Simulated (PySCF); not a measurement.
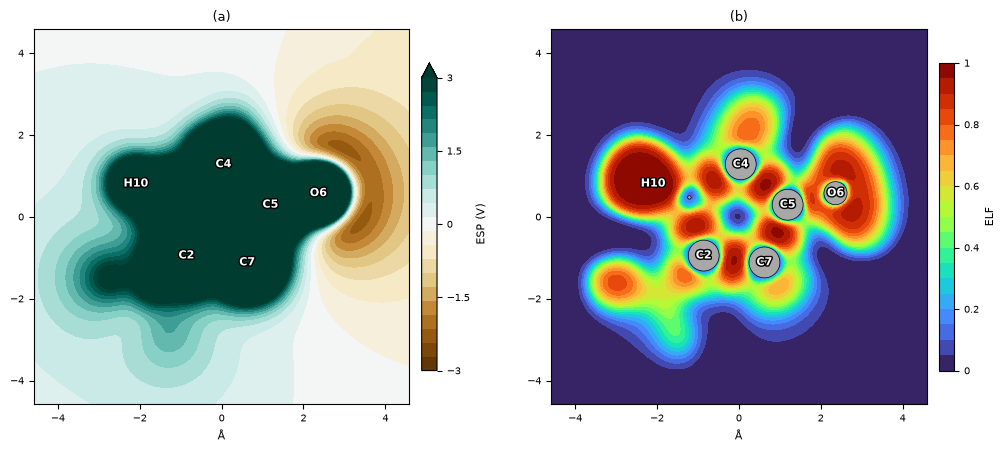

*C5H8NO (doublet). (a) electrostatic potential; (b) electron localisation function on the plane of atoms C4, C5 and C7. Grey discs cover the atomic cores in the ELF map.*

Geometry: GFN2-xTB.

These are results of UKS B3LYP, pcH-1 on C H N O, non-relativistic, mean-field spin-orbit, GIAO (PySCF), not measurements.

```xyz
15

N     2.0984   -0.1518    0.1278
C     0.7884   -0.2736   -0.3621
C    -0.1927   -1.1390    0.3713
C    -1.3525   -0.2026    0.7343
C    -1.2595    0.9671   -0.2212
O    -2.1138    1.7920   -0.4053
C     0.0992    0.9368   -0.9007
H     2.5089   -1.0314    0.4095
H     2.7110    0.3723   -0.4817
H     0.2565   -1.6076    1.2482
H    -0.5625   -1.9405   -0.2797
H    -2.3351   -0.6705    0.6860
H    -1.2259    0.2004    1.7420
H    -0.0672    0.8901   -1.9845
H     0.6423    1.8663   -0.7059
```

Question: Interpret the plot.

Answer: Atoms in the plane: C, O and H.
C–O (1.20 Å): the ELF peaks at about 0.85 between the atoms (a short, multiple covalent bond).
C–C (1.49 Å): the ELF peaks at about 0.95 between the atoms, as expected for a covalent bond.
C–C (1.51 Å): the ELF peaks at about 0.95 between the atoms; a shared electron pair.
The ELF also peaks beside O6, away from the bonds: non-bonding electrons, paired or unpaired.
Outside the dense part of the molecule the potential is most negative (−2.3 V) near O6.

The PySCF run behind this (15 atoms in its input) took 54 s of wall time on one thread of Arm Neoverse V1, with a peak memory of 1 GiB. The host was shared with other jobs, which can slow a run.
